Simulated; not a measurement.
Input of the run:

```
crystal:
  lattice:
    - [4.0590599632, 0.0, 0.0]
    - [-2.0295299816, 3.5152490436, 0.0]
    - [0.0, 0.0, 6.690685654]
  atoms:
    - { symbol: P, position: [0.6666666667, 0.3333333333, -0.0007280974] }
    - { symbol: As, position: [0.3333333333, 0.6666666667, 0.4999623448] }
    - { symbol: Ga, position: [0.6666666667, 0.3333333333, 0.6323537274] }
    - { symbol: Ga, position: [0.3333333333, 0.6666666667, 0.1184120251] }
kpoints:
  mp_grid: { grid: [6, 6, 4] }
  band_path:
    path:
      - [0.0, 0.0, 0.0]
      - [0.5, 0.0, 0.0]
      - [0.3333333333, 0.3333333333, 0.0]
      - [0.0, 0.0, 0.5]
      - [0.5, 0.0, 0.5]
      - [0.3333333333, 0.3333333333, 0.5]
    npoints: 1
hamiltonian:
  xc: hse06
scf:
  occupations: { method: fixed }
  n_extra_bands: 5
output:
  forces: true
  stress: true
  eigenvalues: true
```

Run as:
```bash
dft run input.yaml --threads 4 --pin off --max-ram 3686MiB --backend cpu --events-out ev --progress --plain --runs-dir out
```

What will the density of states look like?

There is a gap; over the k points computed it is 1.05 eV (direct among those points). The upper group of valence states starts about 7.1 eV under the valence-band top, with a gap beneath it; it holds about 12 electrons a cell.

The cell is at −6 GPa in this functional.

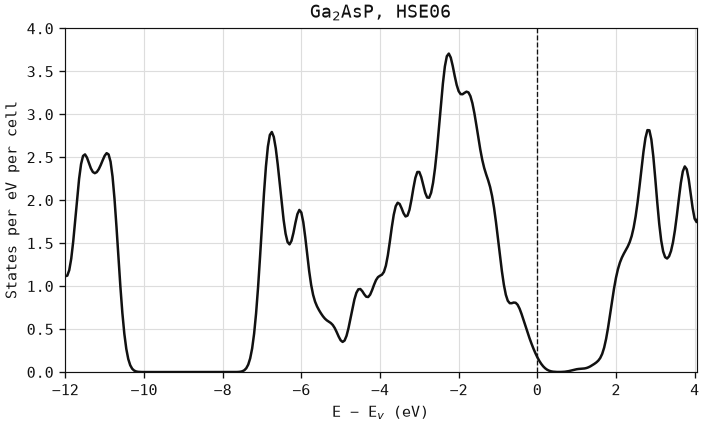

Density of states. Energies are counted from the top of the valence band. The curve is built from the levels of the k mesh with Gaussians 0.4 eV wide, which also blur the band edges.

Time and hardware: the HSE06 single point behind this (4 atoms in its input) needed 3.2 min (wall time) on 4 threads of Arm Neoverse N1. The host was shared, and the program was a development build.
